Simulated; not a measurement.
## PtC (model cell, started as rocksalt type), mode at Γ of 543.7i cm⁻¹, pattern of space group no. 160: energy from the parent against largest atomic shift, fitted and tested on a withheld row

System: PtC (model cell, started as rocksalt type), mode at Γ of 543.7i cm⁻¹, pattern of space group no. 160, 1 Pt and 1 C in the cell. Cell as run: a = 3.123, b = 3.123, c = 3.123 Å, angles 60.0, 60.0, 60.0°, 2 atoms. From the study “PtC (model cell, started as rocksalt type): following an unstable mode”.

Method: DFT PBEsol, scalar-relativistic, plane waves, PAW. Settings shared by all rows: cutoff 420 eV, Methfessel-Paxton occupations, smearing width 0.2 eV. Each path keeps the symmetry of its pattern, so a lower phase may lie along a pattern not tried. Spin-orbit coupling is left out, which can matter for the heavy elements here. The starting cell was built on a prototype and not taken from a measurement, so the phase need not exist.

Results; the value marked ? is withheld:

```
largest atomic shift (Å)  energy from the parent (meV/atom)
                       0                                0.0
                    0.04                               -5.4
                    0.08                              -21.0
                    0.14                              -56.4
                    0.22                             -102.6
                    0.32                             -116.7
                    0.45                                  ?
                     0.6                              166.2
```

Q: Choose a law, fit it, and give the withheld energy from the parent (largest atomic shift = 0.45 Å).

**Law.** Measured from the parent, where it is zero, the energy is expanded in even powers of the amplitude, as for a mode whose two signs are alike. In symbols, E = c2 u² + c4 u⁴ + c6 u⁶, with energy from the parent in meV/atom.

**Fit.** Least squares on 6 rows gives c2 = -3260.36, c4 = 24875 and c6 = -40378.

```
largest atomic shift (Å)  computed      fit  computed − fit
                    0.04      -5.4    -5.15           -0.25
                    0.08     -21.0   -19.86           -1.14
                    0.14     -56.4   -54.65           -1.75
                    0.22    -102.6  -104.11            1.51
                    0.32    -116.7  -116.38           -0.32
                     0.6     166.2   166.19            0.01
```

The quadratic term is negative, so the parent is unstable along this mode; the fit's minimum lies at u = 0.286 Å, 122 meV/atom down.

**Prediction.** At largest atomic shift = 0.45 Å the law predicts 24.52 meV/atom. The computed value is -34.1 meV/atom, 58.62 below the prediction (239.1 % of it). The row lies between fitted rows, so this is an interpolation. The miss is 55 times the rms residual of the fit, 1.06.

So the prediction fails: the law follows the fitted rows but not this one.

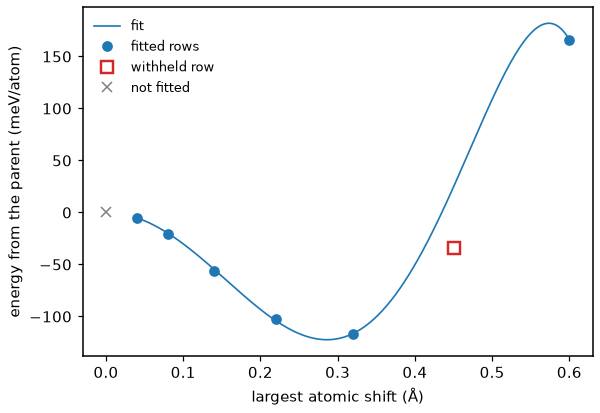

The rows, the fitted law and the withheld row.

Measured cost of this study's runs, whether or not they are used above (PBEsol, PtC, 2 atoms, cutoff 420 eV), all on 4 threads of Arm Neoverse V2, shared host:

| run | k-mesh | q-mesh | runs | wall time |
| --- | --- | --- | --- | --- |
| SCF | 8×8×8 | – | 1 | 0.82 s |
| cell relaxation | 8×8×8 | – | 1 | 1.3 s |
| cell relaxation | 16×16×16 | – | 3 | 2 to 28 s each |
| DFPT phonons | 16×16×16 | – | 1 | 7.4 s |
| DFPT phonons | 16×16×16 | 4×4×4 | 1 | 4.1 min |
| SCF | 16×16×16 | – | 15 | 0.66 to 2.4 s each |
| cell relaxation | 20×20×20 | – | 1 | 25 s |
| DFPT phonons | 20×20×20 | – | 1 | 43 s |

[Logs are printed without paths, hosts, clocks, repeated set-up lines and the standing remarks that a program may print on its own settings, such as how far it seeks lower states.]

[Hosts, paths, dates, database ids (printed as entryN), source tags and the programs' standing remarks are cut or masked in the printed files.]
